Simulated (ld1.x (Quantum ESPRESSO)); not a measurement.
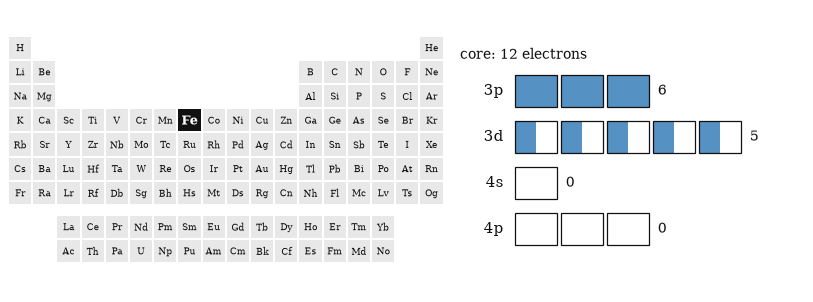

Figure 1. Left, the place of iron in the periodic table; right, the valence shells of the reference configuration: a box for each of the 2l + 1 orbitals, shaded by the share of the shell that is filled, with the electron count at the right.

# Fe: pseudopotential generation

- system: iron (Fe, Z = 26), core [Ne] 3s2, reference valence 3p6 3d5 4s0 4p0 (an ion of charge +3), valence charge 14.
- method: PAW potential, PBE, scalar-relativistic, made with ld1.x (Quantum ESPRESSO) 7.5

## The input
```
 &input
   title='Fe', zed=26., rel=1, dft='PBE', iswitch=3,
   config='[Ar] 3d5 4s0 4p0',
   nld=3, rlderiv=1.80, eminld=-9.0, emaxld=5.0, deld=0.04
 /
 &inputp
   pseudotype=3, lpaw=.true., tm=.true., lloc=-2, rcloc=1.15,
   nlcc=.true., new_core_ps=.true., rcore=1.25,
   which_augfun='PSQ', rmatch_augfun_nc=.true.,
   file_pseudopw='Fe.UPF', file_wfcaegen='ae.wfc', file_wfcncgen='nc.wfc', file_beta='beta', file_chi='chi', file_wfcusgen='us.wfc'
 /
6
4S  1  0   0.00   0.00  1.50  1.65  0.0
4S  1  0   0.00   1.00  1.50  1.65  0.0
3P  2  1   6.00   0.00  1.15  1.50  0.0
4P  3  1   0.00   0.00  1.15  1.50  0.0
3D  3  2   5.00   0.00  1.30  1.50  0.0
3D  3  2   0.00  -1.65  1.30  1.50  0.0
 &test
   configts(1)='3p6 3d5 4s0 4p0'
 /
```

## Input of the test run
```
 &input
   title='Fe', zed=26., rel=1, dft='PBE', iswitch=2,
   config='[Ar] 3d5 4s0 4p0'
 /
 &test
   file_pseudo='Fe.UPF', nconf=8,
   configts(1)='3p6 3d5 4s0 4p0',
   configts(2)='3p6 3d6 4s2 4p0',
   configts(3)='3p6 3d6 4s1 4p0',
   configts(4)='3p6 3d6 4s0 4p0',
   configts(5)='3p6 3d5 4s2 4p1',
   configts(6)='3p6 3d6 4s0 4p2',
   configts(7)='3p6 3d6.5 4s1.5 4p0',
   configts(8)='3p6 3d6 4s0 4p1'
 /
```

Hardware: 1 CPU thread, shared host.

Launched with:
```bash
ld1.x < Fe.in > Fe.out
```

## Output
```
     Program LD1 v.7.5
     --------------------------- All-electron run ----------------------------

     Fe
     scalar relativistic calculation

     atomic number is 26.00
     dft =PBE   lsd =0 sic =0 latt =0  beta=0.20 tr2=1.0E-14
     Exchange-correlation= PBE
                           (   1   4   3   4   0   0   0)
     mesh =1191 r(mesh) = 101.18024 a.u. xmin = -7.00 dx = 0.01250
     1 Ry =  13.60569312 eV, c = 137.03599908

     n l     nl                  e(Ry)          e(Ha)          e(eV)
     1 0     1S 1( 2.00)      -517.2080      -258.6040     -7036.9729
     2 0     2S 1( 2.00)       -63.0568       -31.5284      -857.9313
     2 1     2P 1( 6.00)       -54.1422       -27.0711      -736.6424
     3 0     3S 1( 2.00)        -9.6407        -4.8204      -131.1689
     3 1     3P 1( 6.00)        -7.1265        -3.5633       -96.9612
     3 2     3D 1( 5.00)        -3.1763        -1.5881       -43.2154
     4 0     4S 1( 0.00)        -2.3005        -1.1503       -31.3004
     4 1     4P 1( 0.00)        -1.7738        -0.8869       -24.1339

     final scf error:  1.8E-15 reached in  24 iterations

     Etot =   -2540.554477 Ry,   -1270.277238 Ha,  -34566.004573 eV

     Ekin =    2571.114137 Ry,    1285.557068 Ha,   34981.789929 eV
     Encl =   -6012.235027 Ry,   -3006.117514 Ha,  -81800.624767 eV
     Eh   =    1009.696528 Ry,     504.848264 Ha,   13737.621110 eV
     Exc  =    -109.130114 Ry,     -54.565057 Ha,   -1484.790845 eV

     normalization and overlap integrals

     s(1S/1S) =  1.000000  <r> =   0.0585  <r2> =    0.0046  r(max) =   0.0385
     s(2S/2S) =  1.000000  <r> =   0.2669  <r2> =    0.0841  r(max) =   0.2213
     s(2P/2P) =  1.000000  <r> =   0.2355  <r2> =    0.0682  r(max) =   0.1790
     s(3S/3S) =  1.000000  <r> =   0.8042  <r2> =    0.7452  r(max) =   0.6990
     s(3P/3P) =  1.000000  <r> =   0.8449  <r2> =    0.8384  r(max) =   0.7078
     s(3D/3D) =  1.000000  <r> =   0.9894  <r2> =    1.2328  r(max) =   0.6990
     s(4S/4S) =  1.000000  <r> =   2.2604  <r2> =    5.7561  r(max) =   2.0226
     s(4P/4P) =  1.000000  <r> =   2.5839  <r2> =    7.5474  r(max) =   2.2920

     ------------------------ End of All-electron run ------------------------

     --------------------- Generating PAW atomic setup --------------------

      Generating local potential from pseudized AE potential:
      Matching radius rcloc =   1.1500
      Enforcing V''(0)=0 (lloc=-2)

      Local pseudo, rcloc= 1.152 Estimated cut-off energy=    23.46 Ry

      Computing core charge for nlcc:

       r > 1.26 : true rho core
      Core charge pseudized with two Bessel functions
      Integrated core pseudo-charge :   2.28
      Wfc-us  4S rcutus= 1.635  Estimated cut-off energy=    44.36 Ry
      Wfc-us  4S rcutus= 1.635  Estimated cut-off energy=    18.91 Ry
      Wfc-us  3P rcutus= 1.517  Estimated cut-off energy=    37.23 Ry
      Wfc-us  4P rcutus= 1.517  Estimated cut-off energy=    71.04 Ry
      Wfc-us  3D rcutus= 1.517  Estimated cut-off energy=    51.02 Ry
      Wfc-us  3D rcutus= 1.517  Estimated cut-off energy=    82.19 Ry

     Required augmentation: PSQ   radius:    1.650000

     Q pseudized with Bessel functions
     Expected ecutrho=     269.5102 due to l1=  1   l2=  1

     Estimated PAW energy = -260.045653 Ryd

     The PAW screened D coefficients
     3.38355    -0.73795     0.00000     0.00000     0.00000     0.00000
    -0.73795     0.66627     0.00000     0.00000     0.00000     0.00000
     0.00000     0.00000    -4.25441     0.21732     0.00000     0.00000
     0.00000     0.00000     0.21732    -1.10487     0.00000     0.00000
     0.00000     0.00000     0.00000     0.00000    -2.83746    -1.62588
     0.00000     0.00000     0.00000     0.00000    -1.62588    -1.25026

     The PAW descreened D coefficients (US)
    -3.21466     0.33898     0.00000     0.00000     0.00000     0.00000
     0.33898     1.53783     0.00000     0.00000     0.00000     0.00000
     0.00000     0.00000     1.23807    -1.68561     0.00000     0.00000
     0.00000     0.00000    -1.68561    -7.26179     0.00000     0.00000
     0.00000     0.00000     0.00000     0.00000     3.44391     2.04308
     0.00000     0.00000     0.00000     0.00000     2.04308     0.60351

     ------------------- End of pseudopotential generation -------------------

     --------------------------- All-electron run ----------------------------

     Fe
     scalar relativistic calculation

     atomic number is 26.00
     dft = SLA  PW   PBX  PBC   lsd =0 sic =0 latt =0  beta=0.20 tr2=1.0E-14
     Exchange-correlation=  SLA  PW   PBX  PBC
                           (   1   4   3   4   0   0   0)
     mesh =1191 r(mesh) = 101.18024 a.u. xmin = -7.00 dx = 0.01250
     1 Ry =  13.60569312 eV, c = 137.03599908

     n l     nl                  e(Ry)          e(Ha)          e(eV)
     1 0     1S 1( 2.00)      -517.2080      -258.6040     -7036.9729
     2 0     2S 1( 2.00)       -63.0568       -31.5284      -857.9313
     2 1     2P 1( 6.00)       -54.1422       -27.0711      -736.6424
     3 0     3S 1( 2.00)        -9.6407        -4.8204      -131.1689
     3 1     3P 1( 6.00)        -7.1265        -3.5633       -96.9612
     3 2     3D 1( 5.00)        -3.1763        -1.5881       -43.2154
     4 0     4S 1( 0.00)        -2.3005        -1.1503       -31.3004
     4 1     4P 1( 0.00)        -1.7738        -0.8869       -24.1339

     final scf error:  1.8E-15 reached in  24 iterations

     Etot =   -2540.554477 Ry,   -1270.277238 Ha,  -34566.004573 eV

     Ekin =    2571.114137 Ry,    1285.557068 Ha,   34981.789929 eV
     Encl =   -6012.235027 Ry,   -3006.117514 Ha,  -81800.624767 eV
     Eh   =    1009.696528 Ry,     504.848264 Ha,   13737.621110 eV
     Exc  =    -109.130114 Ry,     -54.565057 Ha,   -1484.790845 eV

     normalization and overlap integrals

     s(1S/1S) =  1.000000  <r> =   0.0585  <r2> =    0.0046  r(max) =   0.0385
     s(2S/2S) =  1.000000  <r> =   0.2669  <r2> =    0.0841  r(max) =   0.2213
     s(2P/2P) =  1.000000  <r> =   0.2355  <r2> =    0.0682  r(max) =   0.1790
     s(3S/3S) =  1.000000  <r> =   0.8042  <r2> =    0.7452  r(max) =   0.6990
     s(3P/3P) =  1.000000  <r> =   0.8449  <r2> =    0.8384  r(max) =   0.7078
     s(3D/3D) =  1.000000  <r> =   0.9894  <r2> =    1.2328  r(max) =   0.6990
     s(4S/4S) =  1.000000  <r> =   2.2604  <r2> =    5.7561  r(max) =   2.0226
     s(4P/4P) =  1.000000  <r> =   2.5839  <r2> =    7.5474  r(max) =   2.2920

     ------------------------ End of All-electron run ------------------------

     Computing logarithmic derivative in   1.79620

       Warning: n=1, l=0 expected 0 nodes, found 1
       Setting wfc to zero for this iteration
       (This warning will only be printed once per wavefunction)

       Zero norm: self consistency problem; state:  3 (l=  0, j=0.0)
     Computing logarithmic derivative in   1.79620
     Computing the partial wave expansion
     R is outside the sphere for l=    0 j= 0.00
     R is outside the sphere for l=    0 j= 0.00
     R is outside the sphere for l=    1 j= 0.00
     R is outside the sphere for l=    1 j= 0.00
     R is outside the sphere for l=    2 j= 0.00
     R is outside the sphere for l=    2 j= 0.00

     ---------------------- Testing the pseudopotential ----------------------

     Fe
     scalar relativistic calculation

     atomic number is 26.00   valence charge is 14.00
     dft = SLA  PW   PBX  PBC   lsd =0 sic =0 latt =0  beta=0.20 tr2=1.0E-14
     mesh =1191 r(mesh) = 101.18024 xmin = -7.00 dx = 0.01250

     n l     nl             e AE (Ry)        e PS (Ry)    De AE-PS (Ry)
     2 1     3P   1( 6.00)       -7.12652       -7.12652        0.00000
     3 2     3D   1( 5.00)       -3.17627       -3.17628        0.00001
     1 0     4S   1( 0.00)       -2.30054       -2.30054        0.00000
     3 1     4P   1( 0.00)       -1.77381       -1.77380       -0.00001

     eps = 2.5E-17  iter =  4

     Etot =   -2540.554477 Ry,   -1270.277238 Ha,  -34566.004573 eV
     Etotps =  -260.045662 Ry,    -130.022831 Ha,   -3538.101473 eV

     Ekin =     222.260288 Ry,     111.130144 Ha,    3024.005273 eV
     Encl =    -494.522445 Ry,    -247.261223 Ha,   -6728.320630 eV
     Ehrt =     121.346603 Ry,      60.673302 Ha,    1651.004647 eV
     Ecxc =    -109.130108 Ry,     -54.565054 Ha,   -1484.790762 eV
     (Ecc =      -2.873807 Ry,      -1.436904 Ha,     -39.100141 eV)

     ---------------------- End of pseudopotential test ----------------------
```

## Output of the test run (extracts)
```
     ---------------------- Testing the pseudopotential ----------------------

     Fe
     scalar relativistic calculation

     atomic number is 26.00   valence charge is 14.00
     dft =SLA  PW   PBX  PBC   lsd =0 sic =0 latt =0  beta=0.20 tr2=1.0E-14
     mesh =1191 r(mesh) = 101.18024 xmin = -7.00 dx = 0.01250

     n l     nl             e AE (Ry)        e PS (Ry)    De AE-PS (Ry)
     2 1     3P   1( 6.00)       -7.12652       -7.12652        0.00000
     3 2     3D   1( 5.00)       -3.17627       -3.17628        0.00001
     1 0     4S   1( 0.00)       -2.30054       -2.30054        0.00000
     3 1     4P   1( 0.00)       -1.77381       -1.77380       -0.00001

     eps = 2.4E-17  iter =  4

     Etot =   -2540.554477 Ry,   -1270.277238 Ha,  -34566.004573 eV
     Etotps =  -260.045662 Ry,    -130.022831 Ha,   -3538.101473 eV

     Ekin =     222.260288 Ry,     111.130144 Ha,    3024.005273 eV
     Encl =    -494.522445 Ry,    -247.261223 Ha,   -6728.320630 eV
     Ehrt =     121.346603 Ry,      60.673302 Ha,    1651.004647 eV
     Ecxc =    -109.130108 Ry,     -54.565054 Ha,   -1484.790762 eV
     (Ecc =      -2.873807 Ry,      -1.436904 Ha,     -39.100141 eV)

     ---------------------- End of pseudopotential test ----------------------

     ---------------------- Testing the pseudopotential ----------------------

     Fe
     scalar relativistic calculation

     atomic number is 26.00   valence charge is 14.00
     dft =SLA  PW   PBX  PBC   lsd =0 sic =0 latt =0  beta=0.20 tr2=1.0E-14
     mesh =1191 r(mesh) = 101.18024 xmin = -7.00 dx = 0.01250

     n l     nl             e AE (Ry)        e PS (Ry)    De AE-PS (Ry)
     2 1     3P   1( 6.00)       -4.41305       -5.33260        0.91954  !
     3 2     3D   1( 6.00)       -0.55159       -0.13132       -0.42027  !
     1 0     4S   1( 2.00)       -0.38894       -0.38894        0.00000
     3 1     4P   1( 0.00)       -0.09741       -0.09741        0.00000

     eps = 5.3E-15  iter = 24

     Etot =   -2544.902313 Ry,   -1272.451157 Ha,  -34625.159902 eV
     Etotps =  -117.632212 Ry,     -58.816106 Ha,   -1600.467776 eV
     dEtot_ae =      -4.347837 Ry
     dEtot_ps =     142.413450 Ry,   Delta E=    -146.761287 Ry

     Ekin =     -33.561352 Ry,     -16.780676 Ha,    -456.625457 eV
     Encl =       0.000000 Ry,       0.000000 Ha,       0.000000 eV
     Ehrt =       0.000000 Ry,       0.000000 Ha,       0.000000 eV
     Ecxc =     -84.070860 Ry,     -42.035430 Ha,   -1143.842319 eV
     (Ecc =      -2.873807 Ry,      -1.436904 Ha,     -39.100141 eV)

     ---------------------- End of pseudopotential test ----------------------

     ---------------------- Testing the pseudopotential ----------------------

     Fe
     scalar relativistic calculation

     atomic number is 26.00   valence charge is 14.00
     dft =SLA  PW   PBX  PBC   lsd =0 sic =0 latt =0  beta=0.20 tr2=1.0E-14
     mesh =1191 r(mesh) = 101.18024 xmin = -7.00 dx = 0.01250

     n l     nl             e AE (Ry)        e PS (Ry)    De AE-PS (Ry)
     2 1     3P   1( 6.00)       -5.04068       -5.76475        0.72407  !
     3 2     3D   1( 6.00)       -1.17273       -1.88565        0.71292  !
     1 0     4S   1( 1.00)       -0.90612       -0.90612        0.00000
     3 1     4P   1( 0.00)       -0.53939       -0.42431       -0.11508  !

     eps = 7.8E-15  iter = 35

     Etot =   -2544.260749 Ry,   -1272.130374 Ha,  -34616.430970 eV
     Etotps =  -263.464247 Ry,    -131.732123 Ha,   -3584.613691 eV
     dEtot_ae =      -3.706272 Ry
     dEtot_ps =      -3.418585 Ry,   Delta E=      -0.287687 Ry

     Ekin =     224.470914 Ry,     112.235457 Ha,    3054.082372 eV
     Encl =    -514.512528 Ry,    -257.256264 Ha,   -7000.299558 eV
     Ehrt =     136.926067 Ry,      68.463033 Ha,    1862.974048 eV
     Ecxc =    -110.348700 Ry,     -55.174350 Ha,   -1501.370553 eV
     (Ecc =      -2.873807 Ry,      -1.436904 Ha,     -39.100141 eV)

     ---------------------- End of pseudopotential test ----------------------

     ---------------------- Testing the pseudopotential ----------------------

     Fe
     scalar relativistic calculation

     atomic number is 26.00   valence charge is 14.00
     dft =SLA  PW   PBX  PBC   lsd =0 sic =0 latt =0  beta=0.20 tr2=1.0E-14
     mesh =1191 r(mesh) = 101.18024 xmin = -7.00 dx = 0.01250

     n l     nl             e AE (Ry)        e PS (Ry)    De AE-PS (Ry)
     2 1     3P   1( 6.00)       -5.77068       -5.76475       -0.00592  !
     3 2     3D   1( 6.00)       -1.89018       -1.88565       -0.00454
     1 0     4S   1( 0.00)       -1.48462       -1.48462        0.00000
     3 1     4P   1( 0.00)       -1.05088       -1.05106        0.00018

     eps = 4.4E-15  iter = 11

     Etot =   -2543.069838 Ry,   -1271.534919 Ha,  -34600.227810 eV
     Etotps =  -262.558123 Ry,    -131.279062 Ha,   -3572.285249 eV
     dEtot_ae =      -2.515362 Ry
     dEtot_ps =      -2.512461 Ry,   Delta E=      -0.002900 Ry

     Ekin =     225.377038 Ry,     112.688519 Ha,    3066.410816 eV
     Encl =    -514.512528 Ry,    -257.256264 Ha,   -7000.299565 eV
     Ehrt =     136.926067 Ry,      68.463034 Ha,    1862.974053 eV
     Ecxc =    -110.348700 Ry,     -55.174350 Ha,   -1501.370554 eV
     (Ecc =      -2.873807 Ry,      -1.436904 Ha,     -39.100141 eV)

     ---------------------- End of pseudopotential test ----------------------
```

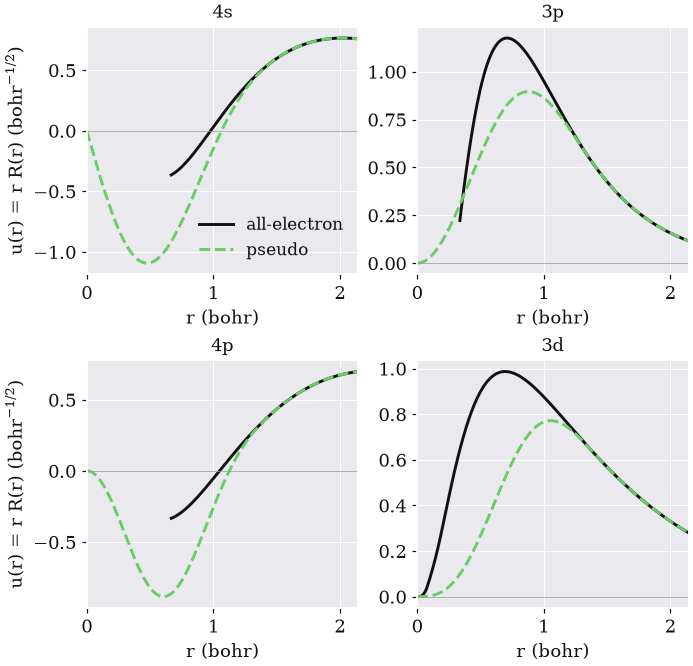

Figure 2. Pseudo-waves (dashed) against the all-electron radial functions (solid). The innermost oscillations of some all-electron curves aren't drawn. Reference configuration 3p6 3d5 4s0 4p0.

- Matching radii: 4s at 1.65 bohr; 3p at 1.50 bohr; 4p at 1.50 bohr; 3d at 1.50 bohr. The curves merge smoothly, so the plot gives these only roughly.
- Nodes of the pseudo-waves: 4s has a node at about 1.1 bohr; 3p has no node; 4p has a node at about 1.1 bohr; 3d has no node. A node in 4p is allowed, since a lower shell of the same l is also in the valence. The node in 4s is a flaw: the lowest valence state of a channel should be nodeless. The potential isn't sound: its overlap operator has a negative eigenvalue, -0.02. The s channel couldn't be tested for ghost states or cutoffs, since the overlap operator isn't positive definite there.

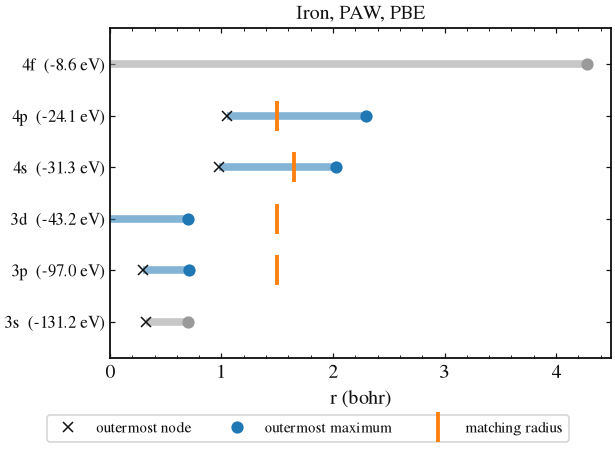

Figure 3. Outer shells of the all-electron reference atom: each bar runs from the outermost node (or the nucleus) to the outermost maximum of u(r); the tick is the radius chosen for the pseudo-wave. Shells without a tick have no pseudo-wave of their own. Levels, nodes and maxima are from ld1.x, scalar-relativistic.

- Radii against the shells: 3p: 1.50 bohr, outside the maximum; 3d: 1.50 bohr, outside the maximum; 4s: 1.65 bohr, between node and maximum; 4p: 1.50 bohr, between node and maximum.

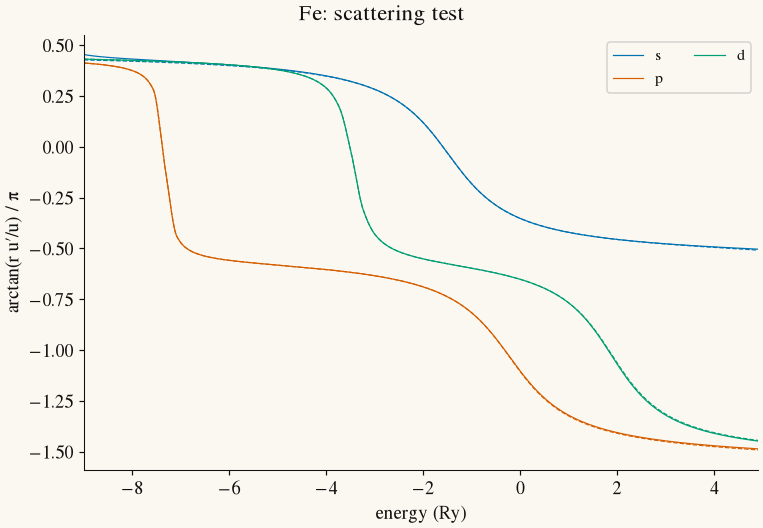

Figure 4. Unwrapped phase arctan(r u′/u) in units of π against energy, all-electron (solid) and pseudo (dashed); the pseudo phase is matched to the all-electron one at the reference energy. Here u = r R(r).

- Range over which the phases agree within 0.05 rad: s: from about -8.5 Ry upwards; p: over the whole range drawn; d: over the whole range drawn.
- Poles, where the radial function vanishes at the test radius: s: all-electron at 4.6 Ry, pseudo at 4.3 Ry; p: all-electron at -6.9 Ry, pseudo at -6.9 Ry; d: all-electron at -2.6 Ry, pseudo at -2.6 Ry.

## Results in brief

- outcome: generated, but the overlap operator is not positive, so unusable; ld1.x warns of wrong node counts
- configuration tests: test run stopped at test 4 of 7 (negative rho), 2 before it not solved
- lowest eigenvalue of the overlap operator S in a Bessel basis (separate test): -0.02 (s channel); it is negative, so in a basis up to 400 Ry S is not positive definite
- density cutoff estimated by the generator: 270 Ry
- largest excitation error among the tests solved: -39 meV (all-electron minus pseudo) for 3p6 3d6 4s0 4p0
- range over which the phases arctan(r u′/u) at the test radius agree within 0.05 rad (a looser test near the poles than one of phase shifts): s: from about -8.5 Ry upwards; p: over the whole range computed; d: over the whole range computed
- wall time: 2.5 s

## Remarks

The s channel couldn't be tested for ghost states or cutoffs, since the overlap operator isn't positive definite there. ld1.x warns that it found 1 node in place of 0 for 4s. It picks states by counting nodes, so it can end on another state than the one meant. The reference test prints no difference at all for 4s, which can mean that ld1.x kept the all-electron value without solving for the state.
